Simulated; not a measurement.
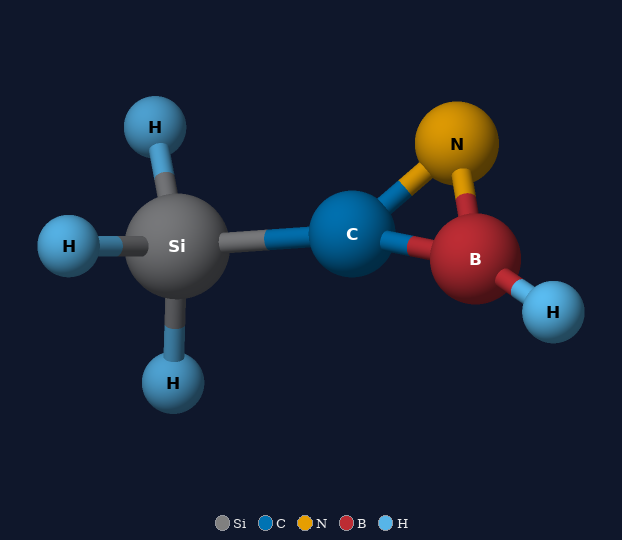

The picture comes from a calculation with the program.

The picture shows a molecular structure as a ball-and-stick model.

Question: Count the atoms of each element.

Answer: CH₄BNSi, 8 atoms: 1 carbon, 4 hydrogen, 1 boron, 1 nitrogen and 1 silicon.

Question: How many sets of symmetry-equivalent atoms are there?

Answer: 7: 1 Si, 1 C, 1 N, 1 B, 2 H, 1 H, 1 H.

Question: Which point group does it belong to?

Answer: Cs.

Question: Count the bonded pairs by element.

Answer: 3 Si–H, 1 C–Si, 1 C–N, 1 B–H, 1 B–N, 1 C–B. Sticks follow a distance rule.

The run behind this (8 atoms in its input) took 14 s of wall time on 2 threads of Arm Neoverse V2. The host was shared with other jobs. The program was a development build.
